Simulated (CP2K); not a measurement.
# 4-fluoropyridine: bond lengths and angles

4-fluoropyridine (C₅H₄FN), its geometry optimised with PBE in CP2K. Hydrogen atoms carry no label.

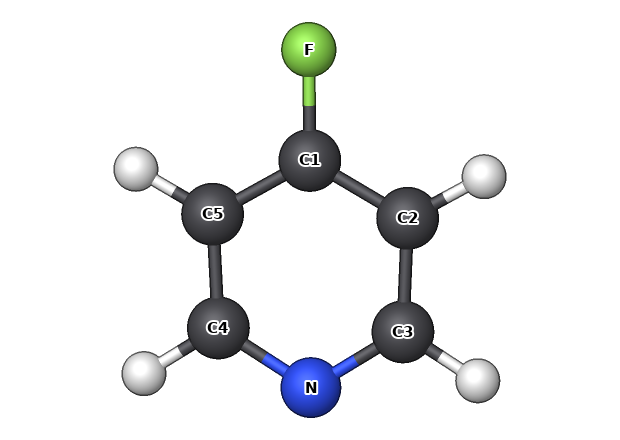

All atoms other than hydrogen lie in one plane, to within 0.01 Å. Among the bonds without hydrogen the shortest is a C–N bond with 1.345 Å, the longest a C–C bond with 1.400 Å.

| bond | length (Å) |
| --- | --- |
| F–C1 | 1.363 |
| C1–C2 | 1.390 |
| C1–C5 | 1.390 |
| C2–C3 | 1.400 |
| C3–N | 1.345 |
| N–C4 | 1.346 |
| C4–C5 | 1.399 |

| angle | degrees |
| --- | --- |
| F–C1–C2 | 119.8 |
| F–C1–C5 | 119.4 |
| C2–C1–C5 | 120.8 |
| C1–C2–C3 | 116.9 |
| C2–C3–N | 124.4 |
| C3–N–C4 | 116.4 |
| N–C4–C5 | 124.5 |
| C1–C5–C4 | 117.0 |

Measured cost: 4 min on 2 threads of Arm Neoverse V2, shared host (CP2K, relaxation, PBE, C5H4FN, 11 atoms, basis TZV2P-MOLOPT).
